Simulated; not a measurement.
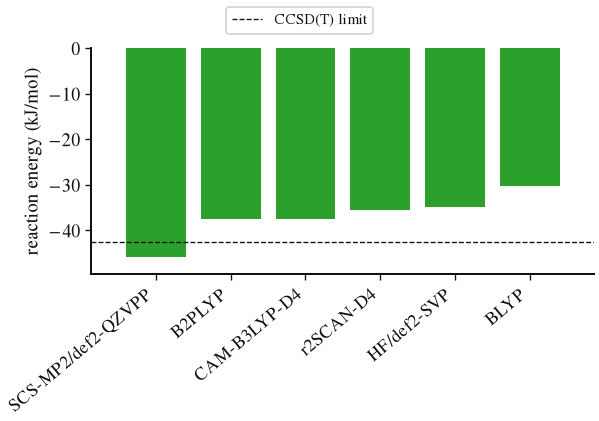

Electronic reaction energy of InBH₄Te ([InH2][BH][TeH]) + Si₂NH₇ ([SiH3]N[SiH3]) → InSi₂NH₈ ([SiH3][N]([SiH3])[InH2]) + BH₃Te (B[TeH]) (SMILES in brackets) at several levels (functionals in def2-TZVPP unless a basis is named), isolated molecules at PBE0-D4 triple-zeta geometries, minima by their frequencies, no zero-point or thermal terms. The line is frozen-core CCSD(T) at the basis limit (MP2 extrapolated from triple and quadruple zeta, plus CCSD(T) less MP2 in a smaller set). B2PLYP holds a correlation term that converges slowly with the basis, so part of the distance to the limit is basis error. No dispersion term is added to B2PLYP and BLYP. The distance of SCS-MP2/def2-QZVPP and HF/def2-SVP to the limit includes basis error. Core potentials past Kr.

Q: What range do the values span, the line included?

A: From −45.9 kJ/mol (SCS-MP2/def2-QZVPP) to −30.3 kJ/mol (BLYP).

Q: Give the values.

A:
| level | kJ/mol | less CCSD(T) limit |
| --- | --- | --- |
| SCS-MP2/def2-QZVPP | −45.9 | −3.4 |
| B2PLYP | −37.5 | 5.0 |
| CAM-B3LYP-D4 | −37.4 | 5.1 |
| r2SCAN-D4 | −35.4 | 7.1 |
| HF/def2-SVP | −34.9 | 7.6 |
| BLYP | −30.3 | 12.2 |
| CCSD(T) limit | −42.5 | 0.0 |

Note: outer-core shells are correlated without core-valence functions, which makes the correlated values less sure; spin-orbit coupling is left out, and with In and Te it can shift these values.
